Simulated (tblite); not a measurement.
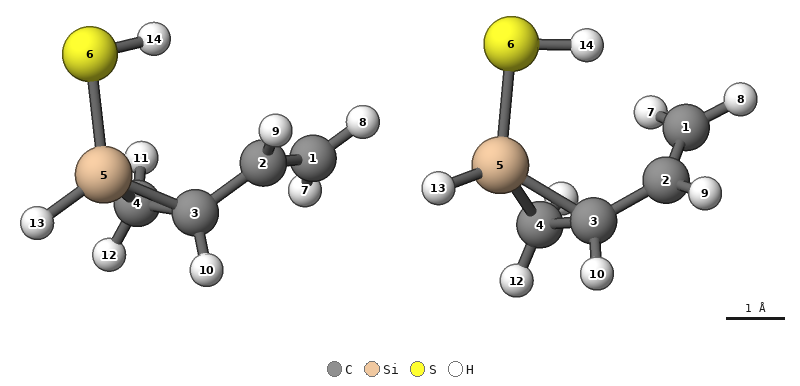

Two geometries of C₄H₈SSi, drawn at one scale. One is the start of a relaxation, the other its converged end. The picture is a ball-and-stick view, seen at a tilt.

Theory: GFN2-xTB geometry optimisation, gas phase (tblite). 

**Which geometry has the lower energy?**

The right one is the relaxed one. The atom that moves furthest after the best rigid fit is H7 (1.68 Å). By element the largest moves are H 1.68 Å, C 0.74 Å, S 0.61 Å, Si 0.43 Å. Near-neighbour distances that change, for instance: C3–C4 1.482 → 1.544 Å, C3–Si5 1.853 → 1.912 Å, Si5–H13 1.484 → 1.442 Å, C1–C2 1.348 → 1.330 Å. Bond angles that change, for instance: C4–Si5–H13 107.8° → 124.6°, C4–Si5–S6 106.7° → 119.2°, S6–Si5–H13 118.9° → 111.8°. Groups turn about C2–C3 by about 75°. After 116 geometry steps the energy has fallen by 0.631 eV. The run took 0.61 s on 1 thread of Arm Neoverse V2 (shared host).
